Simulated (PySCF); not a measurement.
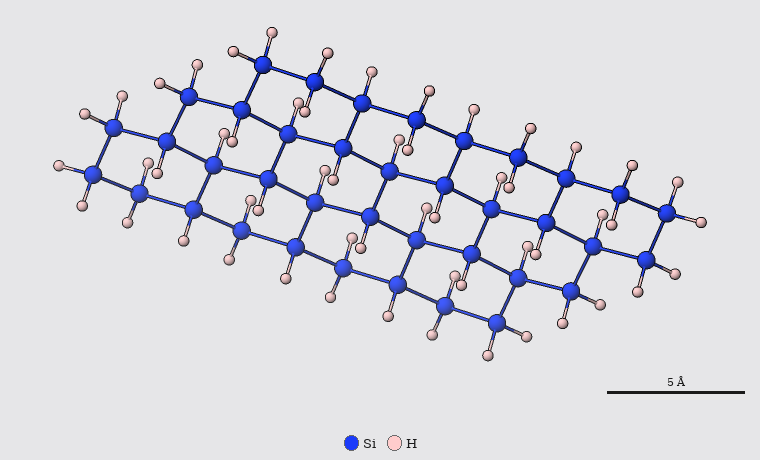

Fig. 1: The input geometry (ball-and-stick view, seen at a tilt).

NMR shielding calculation of Si38H54

The run: NMR shielding calculation of Si38H54. Method and program: GIAO KT3/pcSseg-1 NMR shielding, non-relativistic, gas phase (PySCF 2.14.0).

The geometry comes from this level: GFN2-xTB. Figures and captions count atoms from 1; the log counts them from 0 in places.

Input
```
{"job": {"kind": "nmr", "xc": "KT3", "basis": "pcSseg-1", "pop": false}, "charge": 0, "multiplicity": 1}
Si    -3.969513     1.150088    -0.274692
Si    -5.958363     2.303217     0.261863
Si    -7.856957     1.086705    -0.346935
Si    -7.947684    -1.159170     0.281157
Si    -5.953883    -2.287330    -0.267378
Si    -3.978825    -1.135364     0.294289
Si     1.989649     4.563529    -0.282742
Si     0.002999     5.623923     0.341514
Si    -2.003513     4.589229    -0.255231
Si    -1.986811     2.289245     0.276391
Si    -0.004761     1.142994    -0.284060
Si     1.989747     2.269178     0.260607
Si     3.978310     1.134955    -0.292643
Si     0.004474    -1.143253     0.286219
Si     1.986960    -2.288839    -0.274566
Si     3.970732    -1.149892     0.276719
Si    -9.865858    -2.352627    -0.329698
Si    -9.889892    -4.565756     0.381042
Si    -7.964620    -5.656738    -0.331123
Si    -5.976943    -4.579859     0.275952
Si     7.948453     1.159429    -0.280088
Si     5.953895     2.288009     0.268314
Si     5.958283    -2.302074    -0.259692
Si     7.857295    -1.086235     0.348957
Si    -1.989391    -2.268999    -0.258817
Si    -1.989167    -4.563052     0.284320
Si    -0.002706    -5.623986    -0.338765
Si     2.004336    -4.589981     0.256767
Si     3.986938    -5.670100    -0.356725
Si     5.903601    -4.559270     0.355803
Si    -3.987116     5.670950     0.356116
Si    -5.903080     4.559390    -0.355675
Si     5.976528     4.580250    -0.275517
Si     3.979354     5.619933     0.335891
Si    -3.979083    -5.619484    -0.334959
Si     9.889991     4.566884    -0.382262
Si     7.964388     5.658017     0.329784
Si     9.866351     2.353930     0.328206
H     -3.955170     1.129651    -1.766073
H     -5.945842     2.303677     1.750222
H     -7.918165     1.107708    -1.820569
H     -9.087598     1.795546     0.049453
H     -7.935629    -1.166404     1.768236
H     -5.934999    -2.274393    -1.758221
H     -3.987871    -1.125672     1.785523
H      1.988267     4.553361    -1.770519
H      0.013732     5.712881     1.813794
H      0.012871     7.038819    -0.074113
H     -2.013458     4.583991    -1.743296
H     -1.983646     2.270916     1.768445
H     -0.016140     1.133642    -1.776169
H      1.997130     2.244938     1.753253
H      3.987489     1.125499    -1.783819
H      0.015796    -1.133903     1.778261
H      1.983718    -2.270162    -1.766917
H      3.955889    -1.129753     1.767971
H     -9.917634    -2.344705    -1.803256
H    -11.090224    -1.629015     0.049920
H     -9.921329    -4.586811     1.853830
H    -11.127226    -5.277367     0.019261
H     -7.986306    -5.721844    -1.803972
H     -7.944016    -7.074985     0.063472
H     -5.983075    -4.565477     1.763109
H      7.934469     1.165769    -1.767027
H      5.935445     2.275617     1.759394
H      5.946639    -2.302452    -1.747956
H      7.917837    -1.106248     1.822607
H      9.088312    -1.794667    -0.047066
H     -1.997439    -2.244381    -1.751286
H     -1.989033    -4.553243     1.772097
H     -0.013679    -5.714576    -1.810957
H     -0.012997    -7.038184     0.078742
H      2.015244    -4.584458     1.744834
H      4.012205    -5.745009    -1.828855
H      3.972131    -7.088789     0.043393
H      5.948072    -4.610891     1.828924
H      7.145036    -5.251853    -0.035358
H     -4.012584     5.748512     1.828173
H     -3.971767     7.089154    -0.046244
H     -5.947729     4.609838    -1.828578
H     -7.144689     5.251420     0.034550
H      5.981995     4.565149    -1.762633
H      3.981843     5.694749     1.808712
H      3.975369     7.037501    -0.068682
H     -3.981150    -5.694092    -1.807943
H     -3.975505    -7.037245     0.069768
H      9.921341     4.588528    -1.855026
H     11.126818     5.279040    -0.019936
H      7.986237     5.723674     1.802702
H      7.943382     7.076409    -0.065120
H      9.919205     2.346203     1.801729
H     11.090317     1.630433    -0.052610
```

The first line tells a small driver script what to run in PySCF; the rest is the geometry in Å.

Run on 8 CPU threads, shared host.

Run as:
```bash
OMP_NUM_THREADS=8 python <driver script> task.json out
```

The program's output
```
start: PBE on a coarse grid of 90200 points
cycle   1  E = -11027.2477743407  dE =  1.485e+00  |g| = 5.287e-01  |ddm| = 9.652e+00
cycle   2  E = -11027.3001454136  dE = -5.237e-02  |g| = 3.145e-01  |ddm| = 1.085e+00
cycle   3  E = -11027.3212482806  dE = -2.110e-02  |g| = 1.320e-01  |ddm| = 6.782e-01
cycle   4  E = -11027.3284770137  dE = -7.229e-03  |g| = 2.897e-02  |ddm| = 3.529e-01
cycle   5  E = -11027.3287501794  dE = -2.732e-04  |g| = 1.355e-02  |ddm| = 8.481e-02
cycle   6  E = -11027.3288063381  dE = -5.616e-05  |g| = 5.133e-03  |ddm| = 3.621e-02
final grid: 672294 points
cycle   7  E = -11121.5027285178  dE = -2.054e-01  |g| = 7.404e-01  |ddm| = 1.894e+00
cycle   8  E = -11121.5236908896  dE = -2.096e-02  |g| = 3.490e-01  |ddm| = 8.752e-01
cycle   9  E = -11121.5312383678  dE = -7.547e-03  |g| = 5.244e-02  |ddm| = 3.923e-01
cycle  10  E = -11121.5323409770  dE = -1.103e-03  |g| = 1.719e-02  |ddm| = 1.533e-01
cycle  11  E = -11121.5324750764  dE = -1.341e-04  |g| = 3.213e-03  |ddm| = 4.744e-02
cycle  12  E = -11121.5324787594  dE = -3.683e-06  |g| = 1.379e-03  |ddm| = 9.841e-03
cycle  13  E = -11121.5324759640  dE =  2.795e-06  |g| = 4.213e-04  |ddm| = 3.565e-03
cycle  14  E = -11121.5324772606  dE = -1.297e-06  |g| = 1.254e-04  |ddm| = 1.114e-03
cycle  15  E = -11121.5324802660  dE = -3.005e-06  |g| = 4.460e-05  |ddm| = 3.832e-04
converged SCF energy = -11121.5324802660

GIAO shielding tensors (ppm)
atom      isotropic    diamagn.    paramagn.     s11        s22        s33       span
  0 Si     457.874     890.095    -432.221    409.947    480.183    483.492     73.545
  1 Si     469.131     888.200    -419.068    433.704    484.477    489.214     55.510
  2 Si     463.445     883.487    -420.042    432.875    468.441    489.018     56.143
  3 Si     469.877     887.274    -417.398    435.929    484.187    489.515     53.586
  4 Si     463.310     888.755    -425.445    418.394    484.706    486.830     68.436
  5 Si     454.702     890.077    -435.375    407.200    477.318    479.586     72.386
  6 Si     467.644     889.269    -421.625    431.929    483.044    487.957     56.028
  7 Si     462.966     885.945    -422.978    431.601    467.510    489.789     58.189
  8 Si     469.312     889.190    -419.878    432.791    484.642    490.502     57.711
  9 Si     457.805     890.592    -432.786    407.999    480.256    485.160     77.161
 10 Si     453.216     891.121    -437.905    403.643    476.264    479.742     76.099
 11 Si     458.450     890.554    -432.105    410.370    481.868    483.111     72.741
 12 Si     454.671     890.065    -435.394    407.116    477.350    479.546     72.430
 13 Si     453.230     891.120    -437.890    403.634    476.299    479.758     76.123
 14 Si     457.679     890.582    -432.903    407.961    480.158    484.918     76.957
 15 Si     457.929     890.105    -432.176    409.971    480.139    483.676     73.705
 16 Si     468.519     881.563    -413.044    444.393    469.178    491.985     47.593
 17 Si     472.249     881.207    -408.958    448.945    477.035    490.767     41.822
 18 Si     467.864     882.436    -414.572    443.761    467.888    491.943     48.182
 19 Si     470.352     887.875    -417.523    435.784    485.068    490.203     54.419
 20 Si     469.859     887.296    -417.437    435.816    484.225    489.536     53.719
 21 Si     463.194     888.747    -425.553    418.212    484.567    486.802     68.590
 22 Si     469.254     888.188    -418.934    433.725    484.631    489.406     55.681
 23 Si     463.415     883.486    -420.071    432.811    468.514    488.920     56.110
 24 Si     458.522     890.554    -432.032    410.456    481.876    483.235     72.780
 25 Si     467.706     889.263    -421.557    432.011    483.020    488.087     56.077
 26 Si     463.018     885.938    -422.920    431.617    467.661    489.776     58.159
 27 Si     469.293     889.195    -419.902    432.804    484.583    490.494     57.690
 28 Si     465.904     884.735    -418.832    442.887    464.441    490.383     47.496
 29 Si     466.261     884.062    -417.801    443.581    465.092    490.110     46.530
 30 Si     465.867     884.729    -418.862    442.850    464.357    490.394     47.543
 31 Si     466.355     884.066    -417.711    443.667    465.144    490.253     46.586
 32 Si     470.404     887.882    -417.477    435.767    485.180    490.266     54.499
 33 Si     463.524     885.205    -421.681    433.220    467.758    489.593     56.372
 34 Si     463.443     885.195    -421.753    433.109    467.737    489.483     56.374
 35 Si     472.239     881.211    -408.972    448.974    477.012    490.732     41.758
 36 Si     467.851     882.443    -414.592    443.712    467.889    491.952     48.240
 37 Si     468.595     881.565    -412.970    444.437    469.376    491.972     47.535
 38 H       27.736      38.715     -10.979     26.687     27.477     29.044      2.357
 39 H       27.994      35.054      -7.060     25.862     27.260     30.859      4.997
 40 H       28.117      31.770      -3.653     24.813     27.560     31.977      7.164
 41 H       28.117      29.838      -1.721     22.312     27.231     34.809     12.498
 42 H       28.044      34.024      -5.979     25.509     27.468     31.156      5.647
 43 H       27.879      37.072      -9.193     26.373     27.624     29.640      3.267
 44 H       27.686      38.795     -11.109     26.478     27.616     28.964      2.487
 45 H       27.940      36.473      -8.533     25.506     27.719     30.596      5.090
 46 H       28.126      34.101      -5.975     24.638     27.838     31.902      7.264
 47 H       28.141      32.277      -4.136     22.274     27.477     34.671     12.397
 48 H       27.988      36.342      -8.354     25.708     27.492     30.763      5.054
 49 H       27.734      39.209     -11.475     26.674     27.530     28.997      2.323
 50 H       27.613      39.944     -12.331     26.579     27.708     28.552      1.973
 51 H       27.700      39.342     -11.643     26.522     27.806     28.771      2.248
 52 H       27.686      38.787     -11.101     26.479     27.617     28.962      2.483
 53 H       27.613      39.943     -12.330     26.578     27.707     28.554      1.976
 54 H       27.730      39.201     -11.471     26.671     27.528     28.992      2.321
 55 H       27.737      38.720     -10.982     26.687     27.477     29.048      2.361
 56 H       28.207      28.522      -0.314     25.126     26.783     32.712      7.586
 57 H       28.108      26.239       1.869     22.903     26.407     35.015     12.113
 58 H       28.172      28.657      -0.485     25.110     26.412     32.993      7.883
 59 H       28.011      24.789       3.222     23.450     24.904     35.677     12.227
 60 H       28.197      29.193      -0.997     25.033     26.827     32.730      7.697
 61 H       28.097      27.305       0.792     22.899     26.493     34.897     11.998
 62 H       28.050      34.925      -6.875     25.420     27.631     31.099      5.678
 63 H       28.046      34.042      -5.996     25.512     27.473     31.152      5.639
 64 H       27.876      37.067      -9.191     26.372     27.619     29.636      3.264
 65 H       27.995      35.047      -7.052     25.862     27.264     30.860      4.998
 66 H       28.116      31.765      -3.649     24.815     27.556     31.976      7.161
 67 H       28.117      29.839      -1.723     22.310     27.230     34.810     12.499
 68 H       27.702      39.344     -11.642     26.524     27.809     28.772      2.248
 69 H       27.941      36.470      -8.529     25.507     27.719     30.596      5.090
 70 H       28.126      34.092      -5.966     24.632     27.841     31.904      7.272
 71 H       28.142      32.271      -4.129     22.274     27.479     34.674     12.400
 72 H       27.987      36.344      -8.357     25.708     27.491     30.763      5.055
 73 H       28.134      32.022      -3.888     25.319     26.573     32.509      7.190
 74 H       28.057      29.812      -1.755     22.818     26.303     35.051     12.233
 75 H       28.128      31.760      -3.632     25.477     26.431     32.475      6.999
 76 H       28.055      29.212      -1.157     22.824     26.183     35.157     12.333
 77 H       28.133      32.014      -3.882     25.314     26.573     32.512      7.198
 78 H       28.056      29.809      -1.753     22.819     26.302     35.046     12.227
 79 H       28.132      31.766      -3.635     25.480     26.436     32.479      6.998
 80 H       28.060      29.213      -1.154     22.825     26.189     35.165     12.341
 81 H       28.050      34.930      -6.880     25.422     27.633     31.097      5.675
 82 H       28.129      33.409      -5.280     24.627     27.862     31.898      7.270
 83 H       28.137      31.699      -3.562     22.278     27.494     34.638     12.359
 84 H       28.127      33.402      -5.275     24.624     27.861     31.895      7.271
 85 H       28.133      31.689      -3.556     22.276     27.491     34.632     12.357
 86 H       28.172      28.658      -0.486     25.111     26.408     32.995      7.884
 87 H       28.011      24.786       3.224     23.451     24.905     35.676     12.225
 88 H       28.195      29.198      -1.003     25.031     26.828     32.727      7.696
 89 H       28.094      27.307       0.787     22.899     26.492     34.892     11.994
 90 H       28.208      28.517      -0.309     25.124     26.785     32.714      7.590
 91 H       28.110      26.236       1.873     22.901     26.409     35.019     12.117
```

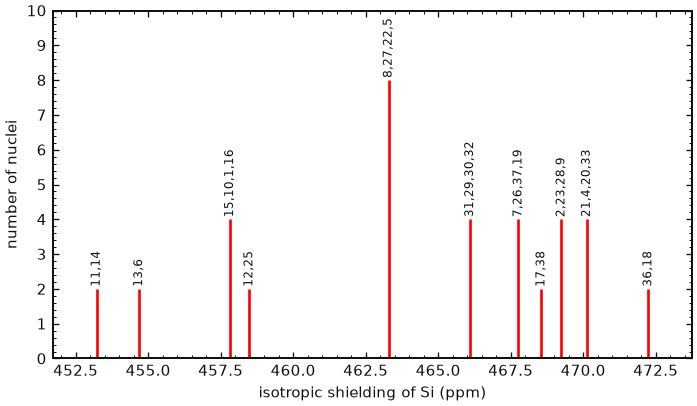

Fig. 2: Isotropic shieldings of the silicon nuclei in this fixed geometry, labelled by atom number; shielding grows to the right, so chemical shift grows to the left. The least shielded is Si11 (453.2 ppm), the most shielded Si18 (472.2 ppm).

Summary

| quantity | value |
| --- | --- |
| outcome | converged |
| total energy | −11121.532480 hartree |
| HOMO | −6.21 eV |
| LUMO | −2.69 eV |
| dipole moment | 0.01 D |
| isotropic shielding, Si | 453.2 to 472.2 ppm |
| isotropic shielding, H | 27.6 to 28.2 ppm |
| wall time | 48 s (CPU time 3.9 min) |
| peak memory | 3.9 GiB |

Hardware: 8 threads of Arm Neoverse V2. The machine was shared with other jobs.
